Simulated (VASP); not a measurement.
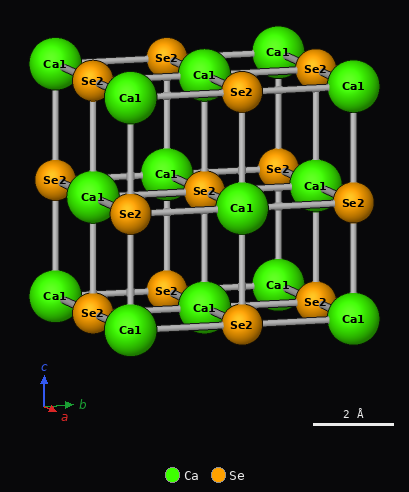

*The structure as given in the input (ball-and-stick view of the cell 4 times as large as that of the calculation, set on its symmetry axes, seen slightly off an axis; atoms are numbered from 1 in the order of the input).*

Near neighbours in the crystal (not all of them lie inside the picture): Ca has 6 Se at 2.97 Å; Se has 6 Ca at 2.97 Å.

# Run report: CaSe, potential calculation

- system: CaSe (Fm-3m, 2 atoms in the cell)
- method: Kohn-Sham DFT of a periodic cell, r2SCAN, VASP PAW PBE potentials, recommended, no spin polarisation (VASP 6.6.1)

The structure was built on a prototype by a generator; it need not be a known phase.

### INCAR
```
SYSTEM = CaSe
  PREC = Accurate
  ENCUT = 520
  EDIFF = 1E-7
  ISMEAR = 0
  SIGMA = 0.02
  LREAL = .FALSE.
  LASPH = .TRUE.
  NELM = 100
  ALGO = Normal
  ISIF = 2
  LWAVE = .FALSE.
  LCHARG = .TRUE.
  METAGGA = R2SCAN
  LMIXTAU = .TRUE.
  LVHAR = .TRUE.
```

### KPOINTS
```
Automatic mesh
0
G
  8 8 8
  0 0 0
```

### POSCAR
```
CaSe                                    
1.0
    0.0000000000      2.9719445993      2.9719445993
    2.9719445993      0.0000000000      2.9719445993
    2.9719445993      2.9719445993     -0.0000000000
  Ca              Se            
     1     1
Direct
     0.0000000000000000    0.0000000000000000    0.0000000000000000
     0.5000000000000000    0.5000000000000000    0.5000000000000000
```

Hardware: 1 thread of Intel Xeon (Sapphire Rapids), 360 GiB of memory available, shared host.

Run as:
```bash
cat potpaw_PBE.64/Ca_sv/POTCAR potpaw_PBE.64/Se/POTCAR > POTCAR
mpirun -np 1 vasp_std > vasp.out
```

### OSZICAR
```
N       E                     dE             d eps       ncg     rms          rms(c)
DAV:   1     0.948641219734E+02    0.94864E+02   -0.78592E+03   696   0.126E+03
DAV:   2    -0.230328053489E+02   -0.11790E+03   -0.11312E+03   792   0.291E+02
DAV:   3    -0.285594249554E+02   -0.55266E+01   -0.53626E+01   900   0.598E+01
DAV:   4    -0.289327146278E+02   -0.37329E+00   -0.37232E+00  1232   0.131E+01
DAV:   5    -0.289352034755E+02   -0.24888E-02   -0.24885E-02   868   0.119E+00    0.403E+00
DAV:   6    -0.256714765848E+02    0.32637E+01   -0.23433E+00   884   0.152E+01    0.309E+00
DAV:   7    -0.263216595412E+02   -0.65018E+00   -0.88501E-01   816   0.109E+01    0.841E-01
DAV:   8    -0.260997440276E+02    0.22192E+00   -0.49152E-01   872   0.763E+00    0.472E-01
DAV:   9    -0.259731706224E+02    0.12657E+00   -0.33676E-01   796   0.650E+00    0.333E-01
DAV:  10    -0.259502416057E+02    0.22929E-01   -0.56872E-02   772   0.272E+00    0.931E-02
DAV:  11    -0.259764522500E+02   -0.26211E-01   -0.23659E-02   792   0.176E+00    0.101E-01
DAV:  12    -0.259781104450E+02   -0.16582E-02   -0.40973E-03   844   0.665E-01    0.746E-02
DAV:  13    -0.259792160679E+02   -0.11056E-02   -0.12973E-03   824   0.376E-01    0.205E-02
DAV:  14    -0.259793196352E+02   -0.10357E-03   -0.20278E-04   880   0.155E-01    0.177E-02
DAV:  15    -0.259792218082E+02    0.97827E-04   -0.35182E-05   840   0.773E-02    0.134E-02
DAV:  16    -0.259793272504E+02   -0.10544E-03   -0.34578E-05   812   0.722E-02    0.515E-03
DAV:  17    -0.259793422329E+02   -0.14983E-04   -0.20023E-05   864   0.483E-02    0.275E-03
DAV:  18    -0.259793422448E+02   -0.11942E-07   -0.66458E-07  1084   0.631E-03
   1 F= -.25979342E+02 E0= -.25979342E+02  d E =-.153069E-11
```

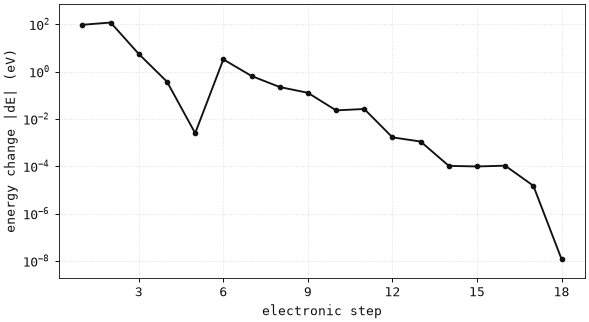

*Convergence of the self-consistent field: energy change |dE| against the electronic step.*

It takes 18 electronic steps. The density is held fixed in the first few steps, and dE rises again when its update begins.

### Parts of OUTCAR
```
SYSTEM = CaSe
   PREC = Accurate
   ENCUT = 520
   EDIFF = 1E-7
   ISMEAR = 0
   LREAL = .FALSE.
   LASPH = .TRUE.
   NELM = 100
   ISIF = 2
   METAGGA = R2SCAN

 ion  position               nearest neighbor table
   1  0.000  0.000  0.000-   2 2.97   2 2.97   2 2.97   2 2.97   2 2.97   2 2.97
   2  0.500  0.500  0.500-   1 2.97   1 2.97   1 2.97   1 2.97   1 2.97   1 2.97

  LATTYP: Found a face centered cubic cell.
 ALAT       =     5.9438891986

  Lattice vectors:

 A1 = (   0.0000000000,   2.9719445993,   2.9719445993)
 A2 = (   2.9719445993,   0.0000000000,   2.9719445993)
 A3 = (   2.9719445993,   2.9719445993,   0.0000000000)

Analysis of symmetry for initial positions (statically):
=====================================================================
 Subroutine PRICEL returns:
 Original cell was already a primitive cell.

 Routine SETGRP: Setting up the symmetry group for a
 face centered cubic supercell.

 Subroutine GETGRP returns: Found 48 space group operations
 (whereof 48 operations were pure point group operations)
 out of a pool of 48 trial point group operations.

The static configuration has the point symmetry O_h .

Analysis of symmetry for dynamics (positions and initial velocities):
=====================================================================
 Subroutine PRICEL returns:
 Original cell was already a primitive cell.

 Routine SETGRP: Setting up the symmetry group for a
 face centered cubic supercell.

 Subroutine GETGRP returns: Found 48 space group operations
 (whereof 48 operations were pure point group operations)
 out of a pool of 48 trial point group operations.

The dynamic configuration has the point symmetry O_h .

 Subroutine INISYM returns: Found 48 space group operations
 (whereof 48 operations are pure point group operations),
 and found     1 'primitive' translations

----------------------------------------------------------------------------------------

                                     Primitive cell

  volume of cell :      52.4991

  direct lattice vectors                    reciprocal lattice vectors
     0.000000000  2.971944599  2.971944599    -0.168240014  0.168240014  0.168240014
     2.971944599  0.000000000  2.971944599     0.168240014 -0.168240014  0.168240014
     2.971944599  2.971944599  0.000000000     0.168240014  0.168240014 -0.168240014

  length of vectors
     4.202964359  4.202964359  4.202964359     0.291400252  0.291400252  0.291400252

  position of ions in fractional coordinates (direct lattice)
     0.000000000  0.000000000  0.000000000
     0.500000000  0.500000000  0.500000000

  ion indices of the primitive-cell ions
   primitive index   ion index
                 1           1
                 2           2

----------------------------------------------------------------------------------------

 KPOINTS: Automatic mesh

Automatic generation of k-mesh.
 Grid dimensions read from file:
 generate k-points for:    8    8    8

 Generating k-lattice:

  Cartesian coordinates                     Fractional coordinates (reciprocal lattice)
    -0.021030002  0.021030002  0.021030002     0.125000000  0.000000000  0.000000000
     0.021030002 -0.021030002  0.021030002     0.000000000  0.125000000  0.000000000
     0.021030002  0.021030002 -0.021030002     0.000000000  0.000000000  0.125000000

  Length of vectors
     0.036425031  0.036425031  0.036425031

  Shift w.r.t. Gamma in fractional coordinates (k-lattice)
     0.000000000  0.000000000  0.000000000

 Subroutine IBZKPT returns following result:
 ===========================================

 Found     29 irreducible k-points:

 Following reciprocal coordinates:
            Coordinates               Weight
  0.000000  0.000000  0.000000      1.000000
  0.125000  0.000000  0.000000      8.000000
  0.250000  0.000000  0.000000      8.000000
  0.375000  0.000000  0.000000      8.000000
  0.500000  0.000000  0.000000      4.000000
  0.125000  0.125000  0.000000      6.000000
  0.250000  0.125000  0.000000     24.000000
  0.375000  0.125000  0.000000     24.000000
  0.500000  0.125000  0.000000     24.000000
 -0.375000  0.125000  0.000000     24.000000
 -0.250000  0.125000  0.000000     24.000000
 -0.125000  0.125000  0.000000     12.000000
  0.250000  0.250000  0.000000      6.000000
  0.375000  0.250000  0.000000     24.000000
  0.500000  0.250000  0.000000     24.000000
 -0.375000  0.250000  0.000000     24.000000
 -0.250000  0.250000  0.000000     12.000000
  0.375000  0.375000  0.000000      6.000000
  0.500000  0.375000  0.000000     24.000000
 -0.375000  0.375000  0.000000     12.000000
  0.500000  0.500000  0.000000      3.000000
  0.375000  0.250000  0.125000     24.000000
  0.500000  0.250000  0.125000     48.000000
 -0.375000  0.250000  0.125000     24.000000
 [... further k-points ...]
   k-points           NKPTS =     29   k-points in BZ     NKDIM =     29   number of bands    NBANDS=     12
   number of dos      NEDOS =    301   number of ions     NIONS =      2
   total plane-waves  NPLWV =  32768
   dimension x,y,z NGX =    32 NGY =   32 NGZ =   32
   dimension x,y,z NGXF=    64 NGYF=   64 NGZF=   64
   ions per type =               1   1
   NGX,Y,Z   is equivalent  to a cutoff of  12.66, 12.66, 12.66 a.u.
   NGXF,Y,Z  is equivalent  to a cutoff of  25.31, 25.31, 25.31 a.u.
 SYSTEM =  CaSe
   PREC   = accura    normal or accurate (medium, high low for compatibility)
   ISTART =      0    job   : 0-new  1-cont  2-samecut
   ICHARG =      2    charge: 1-file 2-atom 10-const
   ISPIN  =      1    spin polarized calculation?
   LNONCOLLINEAR =      F non collinear calculations
   LSORBIT =      F    spin-orbit coupling
   LASPH  =      T    aspherical Exc in radial PAW
   ENCUT  =  520.0 eV  38.22 Ry    6.18 a.u.   7.81  7.81  7.81*2*pi/ulx,y,z
   NELM   =    100;   NELMIN=  2; NELMDL= -5     # of ELM steps
   EDIFF  = 0.1E-06   stopping-criterion for ELM
   LREAL  =      F    real-space projection
   EDIFFG = 0.1E-05   stopping-criterion for IOM
   NSW    =      0    number of steps for IOM
   IBRION =     -1    ionic relax: 0-MD 1-quasi-New 2-CG
   NFREE  =      0    steps in history (QN), initial steepest desc. (CG)
   ISIF   =      2    stress and relaxation
   ISYM   =      2    0-nonsym 1-usesym 2-fastsym
   POTIM  = 0.5000    time-step for ionic-motion
   TEBEG  =    0.0;   TEEND  =   0.0 temperature during run
   PSTRESS=    0.0 pullay stress
   NELECT =      16.0000    total number of electrons
   NUPDOWN=      -1.0000    fix difference up-down
   EMIN   =  10.00;   EMAX   =-10.00  energy-range for DOS
   EFERMI =   0.00;   METHOD = LEGACY
   ISMEAR =     0;   SIGMA  =   0.02  broadening in eV -4-tet -1-fermi 0-gaus
   EFERMI_NEDOS =   21; number of points for ismear=-14 and -15
   IALGO  =     38    algorithm
   IMIX   =      4    mixing-type and parameters
     AMIX     =   0.40;   BMIX     =  1.00
     AMIX_MAG =   1.60;   BMIX_MAG =  1.00
  volume/ion in A,a.u.               =      26.25       177.14
  Fermi-wavevector in a.u.,A,eV,Ry     =   1.101702  2.081915 16.514033  1.213747
  Thomas-Fermi vector in A             =   2.238133
   LORBIT       =      0    0 simple, 1 ext, 2 COOP (PROOUT), +10 PAW based schemes
   METAGGA = R2SCAN    functional components
   LHFCALC =     F    Hartree Fock is set to
   AEXX    =    0.0000 exact exchange contribution
   IVDW    =     0    specifies the selected vdW correction
   LEPSILON=     F    determine dielectric tensor
   LRPA    =     F    only Hartree local field effects (RPA)
 non-spin polarized calculation
 Gauss-broadening in eV      SIGMA  =   0.02
  energy-cutoff  :      520.00
  volume of cell :       52.50
 maximum number of plane-waves:      1428
   NGX = 15   NGY = 15   NGZ = 15

 number of electron      15.9999996 magnetization

 Free energy of the ion-electron system (eV)
  ---------------------------------------------------
  ext. energy  EPLUGINS =         0.00000000
  ---------------------------------------------------
  free energy    TOTEN  =       -25.97934224 eV

  energy without entropy =      -25.97934224  energy(sigma->0) =      -25.97934224

 E-fermi :   2.1678     XC(G=0):  -9.5153     alpha+bet : -9.7885

 val. band max:        2.0839238031   @ k =   0.0000   0.0000   0.0000
 cond. band min:       4.6117989816   @ k =   0.5000   0.5000   0.0000
 fundamental gap:      2.5278751785
 Fermi energy:         2.1677814642

 k-point     1 :       0.0000    0.0000    0.0000
  band No.  band energies     occupation
      1     -39.2570      2.00000
      2     -19.3657      2.00000
      3     -19.3657      2.00000
      4     -19.3657      2.00000
      5     -10.0592      2.00000
      6       2.0839      2.00000
      7       2.0839      2.00000
      8       2.0839      2.00000
      9       6.1376      0.00000
     10       6.3162      0.00000
     11       6.3162      0.00000
     12       6.3162      0.00000

 k-point     2 :       0.1250    0.0000    0.0000
  band No.  band energies     occupation
      1     -39.2561      2.00000
      2     -19.3820      2.00000
      3     -19.3668      2.00000
      4     -19.3667      2.00000
      5      -9.9664      2.00000
      6       1.3683      2.00000
      7       1.8588      2.00000
      8       1.8588      2.00000
      9       6.2718      0.00000
     10       6.5317      0.00000
     11       6.5318      0.00000
     12       7.0251      0.00000

 k-point     3 :       0.2500    0.0000    0.0000
  band No.  band energies     occupation
      1     -39.2540      2.00000
      2     -19.4207      2.00000
      3     -19.3691      2.00000
      4     -19.3691      2.00000
      5      -9.7311      2.00000
      6       0.1504      2.00000
      7       1.4149      2.00000
      8       1.4149      2.00000
      9       6.3766      0.00000
     10       7.0624      0.00000
     11       7.0625      0.00000
     12       8.2960      0.00000

 k-point     4 :       0.3750    0.0000    0.0000
  band No.  band energies     occupation
      1     -39.2518      2.00000
      2     -19.4588      2.00000
      3     -19.3715      2.00000
      4     -19.3715      2.00000
      5      -9.4764      2.00000
      6      -0.7889      2.00000
      7       1.0567      2.00000
      8       1.0567      2.00000
      9       6.7548      0.00000
     10       7.7574      0.00000
     11       7.7574      0.00000
     12       8.6646      0.00000

 k-point     5 :       0.5000    0.0000    0.0000
  band No.  band energies     occupation
      1     -39.2509      2.00000
      2     -19.4743      2.00000
      3     -19.3725      2.00000
      4     -19.3725      2.00000
      5      -9.3638      2.00000
      6      -1.1384      2.00000
      7       0.9252      2.00000
      8       0.9252      2.00000
      9       7.1787      0.00000
     10       8.1390      0.00000
     11       8.1652      0.00000
     12       8.1652      0.00000

 [... the levels of 18 k-points are left out ...]

 k-point    24 :      -0.3750    0.2500    0.1250
  band No.  band energies     occupation
      1     -39.2499      2.00000
      2     -19.4536      2.00000
      3     -19.3960      2.00000
      4     -19.3811      2.00000
      5      -9.3746      2.00000
      6      -0.6922      2.00000
      7       0.4908      2.00000
      8       0.8766      2.00000
      9       7.1095      0.00000
     10       7.4025      0.00000
     11       8.3835      0.00000
     12       8.6812      0.00000

 [... further k-points ...]

------------------------ aborting loop because EDIFF is reached ----------------------------------------

  FORCE on cell =-STRESS in cart. coord.  units (eV):
  Direction    XX          YY          ZZ          XY          YZ          ZX
  --------------------------------------------------------------------------------------
  -------------------------------------------------------------------------------------
  Total       -0.0025535     -0.0025535     -0.0025535      0.0000000     -0.0000000      0.0000000
  in kB       -0.0779290     -0.0779290     -0.0779290      0.0000000     -0.0000000      0.0000000
  external PRESSURE =      -0.0779290 kB  Pullay stress =       0.0000000 kB

 VOLUME and BASIS-vectors are now :
 -----------------------------------------------------------------------------
  energy-cutoff  :      520.00
  volume of cell :       52.50
      direct lattice vectors                 reciprocal lattice vectors
     0.000000000  2.971944599  2.971944599    -0.168240014  0.168240014  0.168240014
     2.971944599  0.000000000  2.971944599     0.168240014 -0.168240014  0.168240014
     2.971944599  2.971944599  0.000000000     0.168240014  0.168240014 -0.168240014

 POSITION                                       TOTAL-FORCE (eV/Angst)
 -----------------------------------------------------------------------------------
      0.00000      0.00000      0.00000         0.000000     -0.000000     -0.000000
      2.97194      2.97194      2.97194        -0.000000      0.000000      0.000000
 -----------------------------------------------------------------------------------
    total drift:                                0.000000     -0.000000     -0.000000

  FREE ENERGIE OF THE ION-ELECTRON SYSTEM (eV)
  ---------------------------------------------------
  free  energy   TOTEN  =       -25.9793422448 eV

  energy  without entropy=      -25.9793422448  energy(sigma->0) =      -25.97934224
```

### CONTCAR
```
CaSe
   1.00000000000000
     0.0000000000000000    2.9719445993000000    2.9719445993000000
     2.9719445993000000    0.0000000000000000    2.9719445993000000
     2.9719445993000000    2.9719445993000000    0.0000000000000000
  Ca              Se
     1     1
Direct
     0.0000000000000000    0.0000000000000000    0.0000000000000000
     0.5000000000000000    0.5000000000000000    0.5000000000000000

  0.00000000E+00  0.00000000E+00  0.00000000E+00
  0.00000000E+00  0.00000000E+00  0.00000000E+00
```

### Results in brief

| quantity | value |
| --- | --- |
| outcome | converged |
| space group (tolerance 0.01 Å) | Fm-3m (225) |
| electrons treated | 16 |
| free energy | −25.9793 eV |
| Fermi energy of the self-consistent step | 2.168 eV |
| gap on the k-point mesh | 2.53 eV |
| pressure | −0.01 GPa |
| largest force (length of the vector) | under 0.001 eV/Å |
| wall time | 68 s |
| peak memory | 0.19 GiB |
